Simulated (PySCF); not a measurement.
# NMR shielding calculation, with input and output: C₅H₁₀FOP

System: C₅H₁₀FOP.
Method: GIAO PW91/pcSseg-1 NMR shielding, non-relativistic, gas phase (PySCF 2.14.0).

The geometry comes from this level: GFN2-xTB. It belongs to a series of runs on one base structure; here: PW91/pcSseg-1; guess vsap; aux def2-qzvpp-jkfit. Figures and captions count atoms from 1; the log counts them from 0 in places.

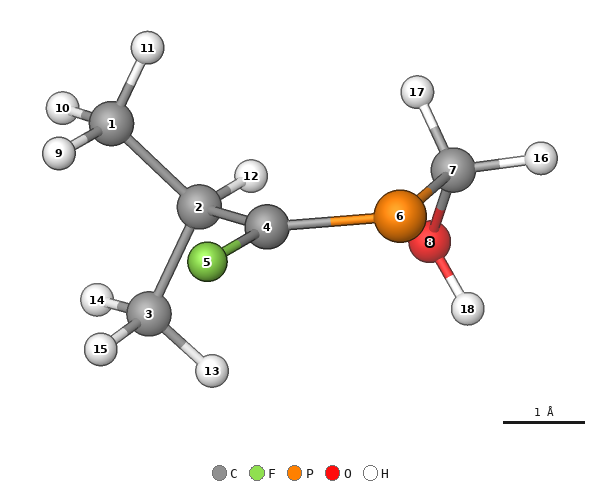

The structure as given in the input (ball-and-stick view, seen at a tilt; atoms are numbered from 1 in the order of the input).

### Key numbers

```json
{"quantity": "outcome", "value": "converged"}
{"quantity": "total energy", "value": "−712.735578 hartree"}
{"quantity": "HOMO", "value": "−5.74 eV"}
{"quantity": "LUMO", "value": "−2.31 eV"}
{"quantity": "dipole moment", "value": "1.70 D"}
{"quantity": "isotropic shielding, C", "value": "−69.9 to 158.7 ppm"}
{"quantity": "isotropic shielding, F", "value": "185.9 ppm"}
{"quantity": "isotropic shielding, P", "value": "132.3 ppm"}
{"quantity": "isotropic shielding, O", "value": "280.7 ppm"}
{"quantity": "isotropic shielding, H", "value": "26.9 to 31.4 ppm"}
{"quantity": "hardware", "value": "1 CPU thread, shared host"}
{"quantity": "wall time", "value": "41 s"}
{"quantity": "peak memory", "value": "0.78 GiB"}
```

### Remarks

Settings chosen away from the usual ones: PW91/pcSseg-1; guess vsap; aux def2-qzvpp-jkfit.

### Input file
```
{"job": {"kind": "nmr", "xc": "PW91", "basis": "pcSseg-1", "pop": false, "scf": {"guess": "vsap", "aux": "def2-qzvpp-jkfit"}}, "charge": 0, "multiplicity": 1}
C     -1.851466     0.663056    -0.941578
C     -0.665861    -0.087416    -0.328273
C     -1.129029    -1.389135     0.333711
C     -0.001062     0.778128     0.695808
F     -0.853824     1.165678     1.678699
P      1.567325     1.351571     0.886378
C      2.422304     0.581358    -0.614628
O      2.342930    -0.819979    -0.652346
H     -2.583023     0.908606    -0.174921
H     -2.331561     0.042836    -1.694437
H     -1.518777     1.586449    -1.411563
H      0.055562    -0.332025    -1.109311
H     -0.273676    -1.943165     0.713585
H     -1.648777    -2.008505    -0.392781
H     -1.804715    -1.176621     1.159336
H      3.466300     0.920994    -0.600802
H      1.959662     0.949460    -1.533637
H      2.838928    -1.184975     0.088462
```

The first line tells a small driver script what to run in PySCF; the rest is the geometry in Å.

Command:
```bash
OMP_NUM_THREADS=1 python <driver script> task.json out
```

### What the program printed
```
final grid: 144504 points
cycle   1  E = -694.7989254868  dE =  1.553e+01  |g| = 6.484e+00  |ddm| = 2.578e+01
cycle   2  E = -595.7298027893  dE =  9.907e+01  |g| = 1.961e+01  |ddm| = 3.563e+01
cycle   3  E = -684.1491098201  dE = -8.842e+01  |g| = 9.154e+00  |ddm| = 2.503e+01
cycle   4  E = -708.4450320960  dE = -2.430e+01  |g| = 4.318e+00  |ddm| = 9.037e+00
cycle   5  E = -710.3736736905  dE = -1.929e+00  |g| = 2.911e+00  |ddm| = 6.434e+00
cycle   6  E = -712.3479366803  dE = -1.974e+00  |g| = 1.266e+00  |ddm| = 4.308e+00
cycle   7  E = -712.3496585810  dE = -1.722e-03  |g| = 1.202e+00  |ddm| = 2.153e+00
cycle   8  E = -712.7254256973  dE = -3.758e-01  |g| = 2.141e-01  |ddm| = 1.114e+00
cycle   9  E = -712.7313780844  dE = -5.952e-03  |g| = 1.315e-01  |ddm| = 2.641e-01
cycle  10  E = -712.7353147025  dE = -3.937e-03  |g| = 3.343e-02  |ddm| = 1.262e-01
cycle  11  E = -712.7355308326  dE = -2.161e-04  |g| = 1.346e-02  |ddm| = 5.133e-02
cycle  12  E = -712.7355722830  dE = -4.145e-05  |g| = 4.929e-03  |ddm| = 1.517e-02
cycle  13  E = -712.7355779027  dE = -5.620e-06  |g| = 7.532e-04  |ddm| = 5.795e-03
cycle  14  E = -712.7355780184  dE = -1.156e-07  |g| = 2.184e-04  |ddm| = 1.169e-03
cycle  15  E = -712.7355780264  dE = -8.037e-09  |g| = 1.241e-04  |ddm| = 3.447e-04
cycle  16  E = -712.7355780304  dE = -4.023e-09  |g| = 2.400e-05  |ddm| = 1.278e-04
cycle  17  E = -712.7355780305  dE = -9.823e-11  |g| = 1.478e-05  |ddm| = 4.259e-05
converged SCF energy = -712.7355780305

GIAO shielding tensors (ppm)
atom      isotropic    diamagn.    paramagn.     s11        s22        s33       span
  0 C      158.740     246.283     -87.543    141.933    151.232    183.056     41.123
  1 C      138.210     246.998    -108.788    120.867    141.221    152.541     31.674
  2 C      156.880     246.977     -90.096    137.114    150.351    183.176     46.062
  3 C      -69.898     257.058    -326.956   -274.591     17.480     47.418    322.009
  4 F      185.861     476.218    -290.357     42.616    114.741    400.226    357.610
  5 P      132.347     968.608    -836.262    -90.560     95.155    392.445    483.005
  6 C      113.533     249.006    -135.473     75.695    108.092    156.811     81.116
  7 O      280.681     392.695    -112.014    235.716    295.274    311.052     75.336
  8 H       30.156      29.991       0.165     26.410     29.351     34.706      8.296
  9 H       30.579      29.641       0.938     26.760     28.263     36.715      9.955
 10 H       30.440      29.686       0.754     26.346     28.382     36.592     10.245
 11 H       27.657      34.299      -6.642     24.090     25.644     33.237      9.147
 12 H       30.443      30.990      -0.548     25.914     29.315     36.100     10.186
 13 H       30.518      30.300       0.218     26.812     28.187     36.554      9.742
 14 H       30.196      30.651      -0.455     26.566     29.318     34.704      8.137
 15 H       26.884      28.599      -1.715     21.810     26.271     32.572     10.763
 16 H       26.862      31.311      -4.449     23.523     26.686     30.378      6.856
 17 H       31.443      33.028      -1.585     24.149     28.761     41.420     17.272
```

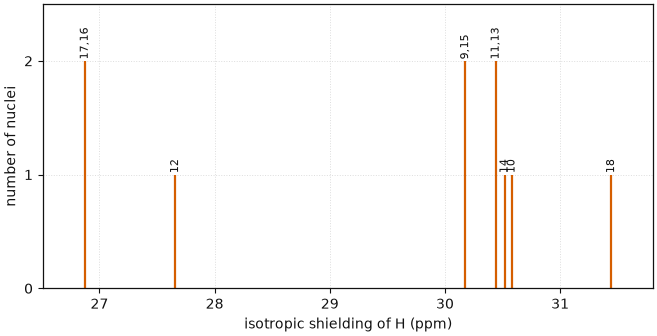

Isotropic shieldings of the hydrogen nuclei in this fixed geometry, labelled by atom number; shielding grows to the right, so chemical shift grows to the left. The least shielded is H17 (26.9 ppm), the most shielded H18 (31.4 ppm).

Hardware used: one thread of Arm Neoverse V2. The machine was shared with other jobs.
